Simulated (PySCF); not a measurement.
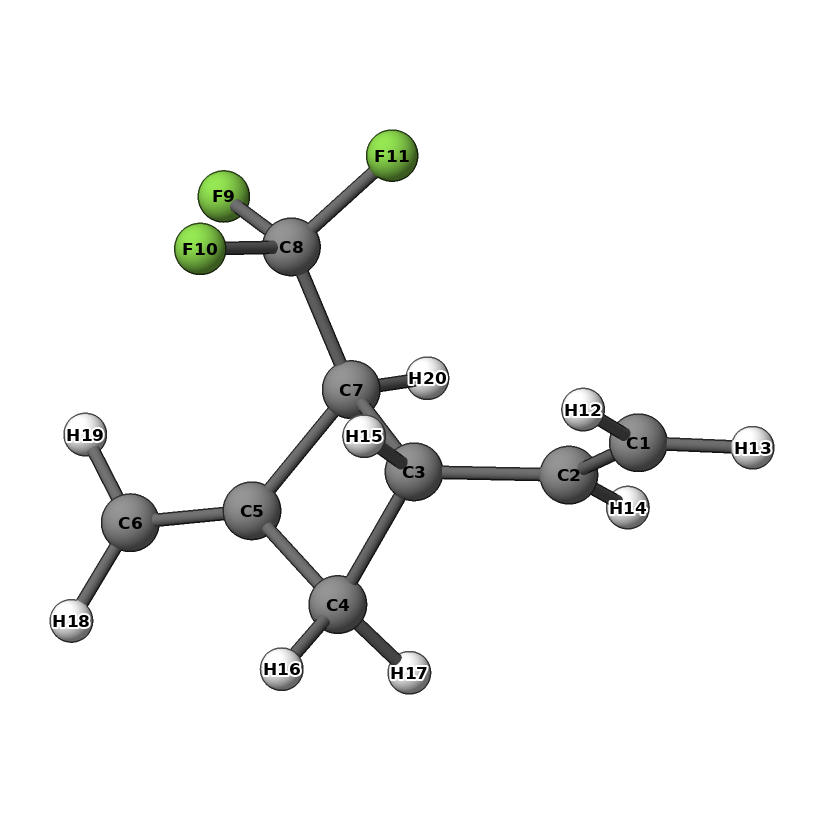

The questions are on Mulliken charges. The computed structure is the end point of a PBE0-D3(BJ)/def2-SVP optimisation. No frequency run is at hand to confirm it as a minimum. Properties computed with PBE0/pcSseg-1 in benzene (IEF-PCM) (PySCF 2.14.0).

Give the Mulliken charges atom by atom.

```csv
atom,value (e)
C1,−0.15
C2,−0.13
C3,−0.30
C4,−0.01
C5,−0.37
C6,−0.07
C7,−0.24
C8,0.89
F9,−0.28
F10,−0.27
F11,−0.27
H12,0.12
H13,0.13
H14,0.11
H15,0.13
H16,0.15
H17,0.14
H18,0.12
H19,0.13
H20,0.17
```

Mulliken values depend strongly on the basis set and can even reverse the polarity of a bond.

Time and hardware: the PBE0/pcSseg-1 NMR shielding run behind this (20 atoms in its input) took 71 s on one thread (processor not recorded).
